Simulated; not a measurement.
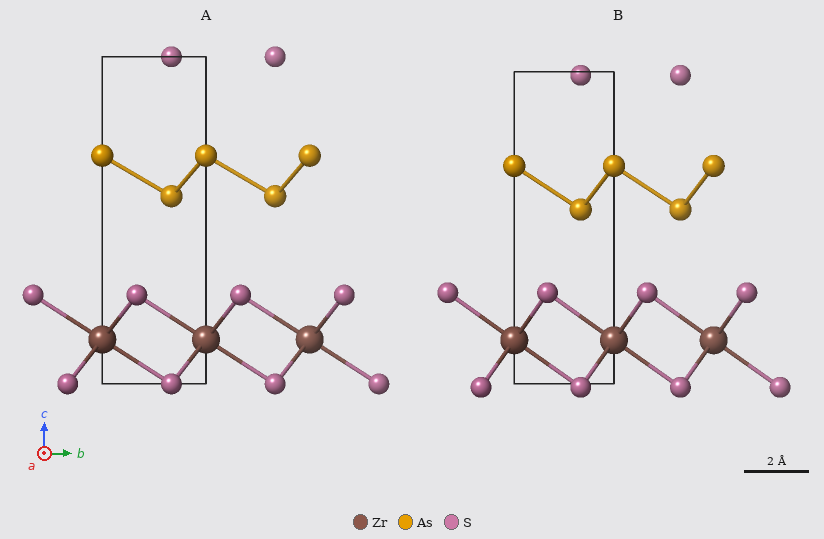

Two geometries of crystalline ZrAs$_{2}$S$_{2}$ (a generated structure, set up in P3m1) (coarse preliminary run), drawn at one scale. One is the start of a relaxation, the other its converged end. The picture is a ball-and-stick view of the cell of the calculation, repeated 1 × 2 × 1 with one cell outlined, seen along the a axis.

Computed with an electronic-structure code, DFT PBE+D3(BJ), scalar-relativistic, plane waves, PAW. Set-up: plane-wave cutoff 420 eV; k-point mesh 6 × 6 × 2; occupations gaussian; smearing width 0.1 eV; no spin polarisation; cell and atoms relaxed; force threshold 0.04 eV/Å; at most 70 steps.

Question: Which geometry has the lower energy?

Answer: Structure B is the relaxed one. The energy falls by 50.1 meV per atom in 4 accepted moves (5 points after the start). The largest force component goes from 0.79 to 0.037 eV/Å. Pressure: −2.85 GPa at the start and −0.18 GPa at the end. At 1 point the geometry stayed and the basis and grid were re-selected for the new cell (energy shift of 0.2 meV per atom at most each time). The largest move relative to the cell is that of an S atom, 0.20 Å along +c. By element the largest moves are S 0.20 Å, As 0.15 Å, Zr 0.04 Å. Cell: a = b 3.761 → 3.615 Å (−3.9 %), c 10.274 → 9.799 Å (−4.6 %). Volume −11.9 %. Near-neighbour distances that change, for instance: S–Zr 2.581 → 2.556 Å, As–As 2.517 → 2.496 Å. Among the angles between lasting bonds that change: Zr–S–Zr 93.5° → 89.5°, S–Zr–S 93.5° → 89.5°, As–As–As 96.7° → 92.8°. The space group stays P3m1 (No. 156). The run took 64 s on 1 thread of Arm Neoverse N1, on a shared host, peak memory 0.38 GiB.
